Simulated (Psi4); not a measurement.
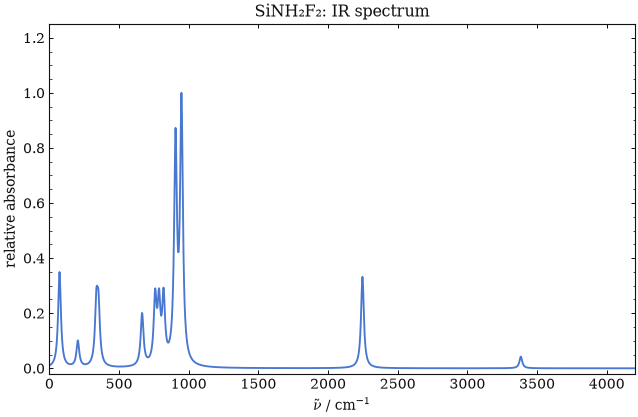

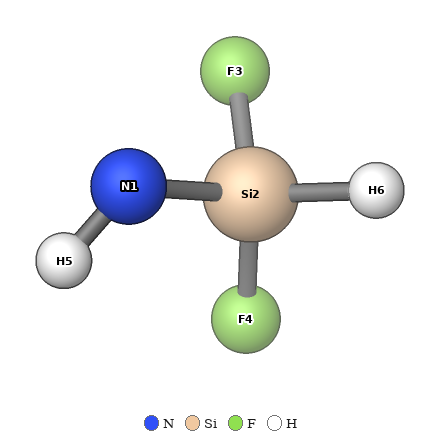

Infrared spectrum of SiNH₂F₂, SMILES [NH][SiH](F)F, doublet. Unscaled harmonic wavenumbers and double-harmonic intensities, PBE/def2-SVP (dispersion D3(BJ)), Psi4, at a geometry relaxed at this level, isolated molecule. Lorentzian lines of 24 cm⁻¹ full width. Close modes add up in the curve.

Question: Which is the highest mode?

Answer: 3383.3 cm⁻¹ (9.1 km/mol).

Question: Which lines are the most intense?

Answer: 947.6 cm⁻¹ (199.5 km/mol), 904.9 cm⁻¹ (169.3 km/mol) and 72.4 cm⁻¹ (74.0 km/mol).

Question: List the modes.

Answer:
| cm⁻¹ | km/mol |
| --- | --- |
| 72.4 | 74.0 |
| 204.0 | 20.1 |
| 337.1 | 44.8 |
| 352.0 | 41.8 |
| 665.1 | 40.4 |
| 758.7 | 50.1 |
| 786.5 | 44.9 |
| 819.3 | 49.9 |
| 904.9 | 169.3 |
| 947.6 | 199.5 |
| 2246.5 | 70.7 |
| 3383.3 | 9.1 |

Caveats: double-zeta basis.

The Psi4 run behind this (6 atoms in its input) needed 3.8 min (wall time) on one thread of AMD EPYC 7R43 (Zen 3). The command was `psi4 -i job.inp -o job.out -n 1`. The host was shared with other jobs.
